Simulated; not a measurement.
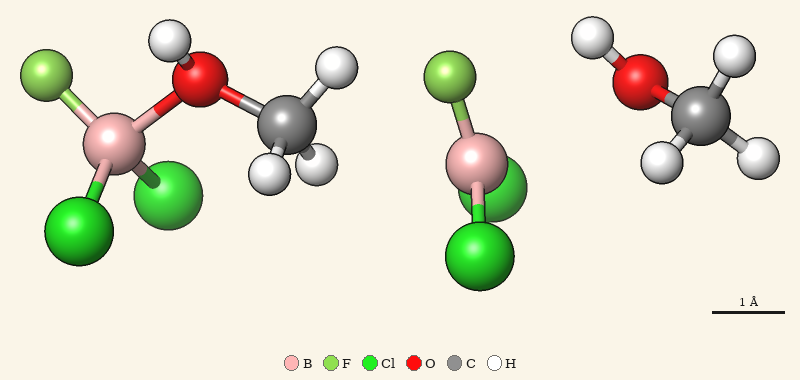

Two geometries of CH$_{4}$BCl$_{2}$FO, drawn at one scale. One is the start of a relaxation, the other its converged end. A ball-and-stick model, seen from a free direction.

Level of theory: RKS CAM-B3LYP-D4/cc-pVDZ. Set-up: no spin polarisation; force threshold 0.03 eV/Å; at most 50 steps.

### Which geometry has the lower energy?

The left one is the relaxed one. The run was meant to prepare an end point of a later path (reaction) calculation, from a guessed geometry; whether the relaxed structure still is that end point isn't judged here. After 15 accepted moves (16 points after the start) the energy has fallen by 10.9 kcal/mol. Largest force component: 0.57 eV/Å at the start, 0.013 eV/Å at the end. The line search rejected the trial step at point 1 of the run, counted from 0. The largest move after the best rigid fit is that of a Cl atom, 1.13 Å. Largest moves by element: Cl 1.13 Å, H 0.85 Å, O 0.65 Å, B 0.62 Å, F 0.42 Å, C 0.32 Å. Some distances before and after: B–O 2.602 → 1.641 Å, B–Cl 1.756 → 1.835 Å, B–Cl 1.746 → 1.816 Å, C–O 1.417 → 1.448 Å. New bonds form, among them: B–O (2.60 → 1.64 Å). Among the angles between lasting bonds that change: Cl–B–Cl 121.8° → 115.1°, F–B–Cl 118.2° → 113.2°, O–C–H 111.9° → 107.8°.

Timing: the CAM-B3LYP-D4/cc-pVDZ relaxation behind this (10 atoms in its input) took 40 s of wall time on 4 threads of Arm Neoverse V2, with a peak memory of 0.33 GiB. The command was `dft run input.yaml --threads 4 --pin off --max-ram 5120MiB --backend cpu --events-out ev --progress --plain --runs-dir out`. The host was shared, and the program was a development build.
